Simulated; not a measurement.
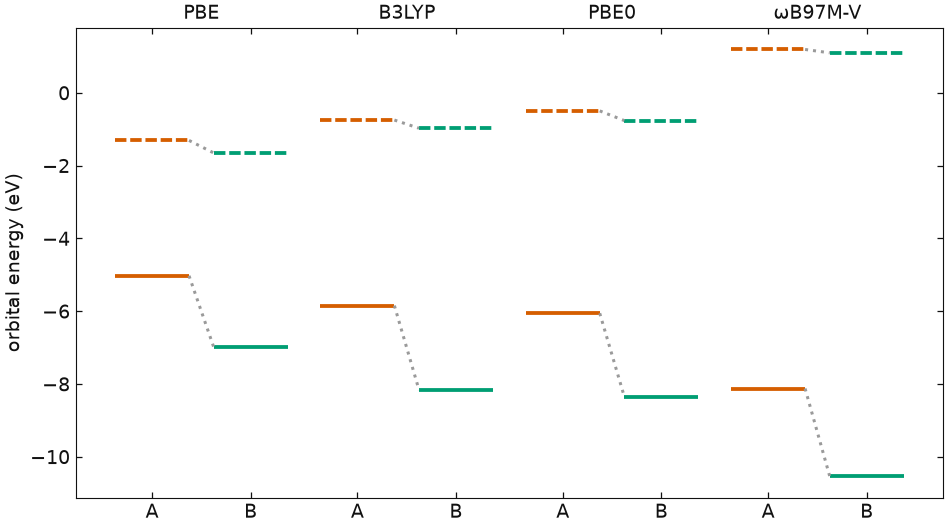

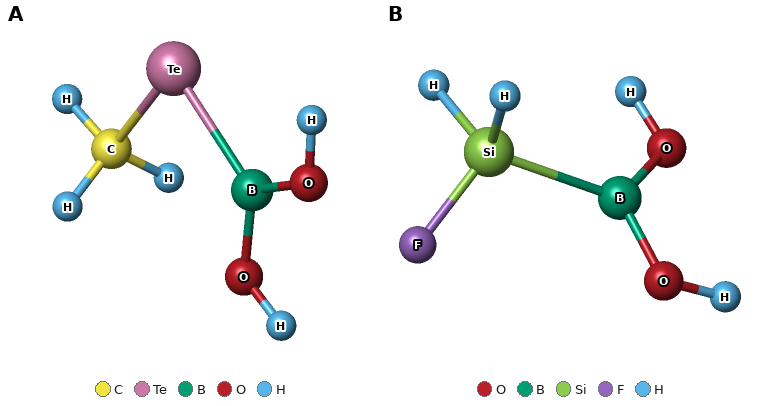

One change: A, CH₅BO₂Te (SMILES C[Te]B(O)O), becomes B, BSiH₄O₂F (SMILES OB(O)[SiH2]F). CH₃Te (bound through Te) on B is replaced by SiH₂F (bound through Si). HOMO (solid) and LUMO (dashed) computed in def2-TZVPP at PBE0-D4/def2-TZVP geometries, both minima by their frequencies, gas phase. Empty levels above zero depend strongly on the basis.

### What does the change do to HOMO and LUMO?

PBE: the HOMO falls by 1.96 eV, the LUMO falls by 0.34 eV, and the separation goes from 3.72 to 5.33 eV. B3LYP: the HOMO falls by 2.32 eV, the LUMO falls by 0.22 eV, and the separation goes from 5.10 to 7.19 eV. PBE0: the HOMO falls by 2.30 eV, the LUMO falls by 0.27 eV, and the separation goes from 5.56 to 7.59 eV. ωB97M-V: the HOMO falls by 2.41 eV, the LUMO falls by 0.09 eV, and the separation goes from 9.32 to 11.64 eV.

### Do the functionals agree on the effect?

They agree on the direction for both levels; the HOMO shift lies between −2.41 and −1.96 eV and the LUMO shift between −0.34 and −0.09 eV, while the separations themselves differ by up to 6.3 eV between functionals.

Caveats: core potentials past krypton; spin-orbit coupling is left out, and with Te it can shift these values; one conformer of each flexible molecule.
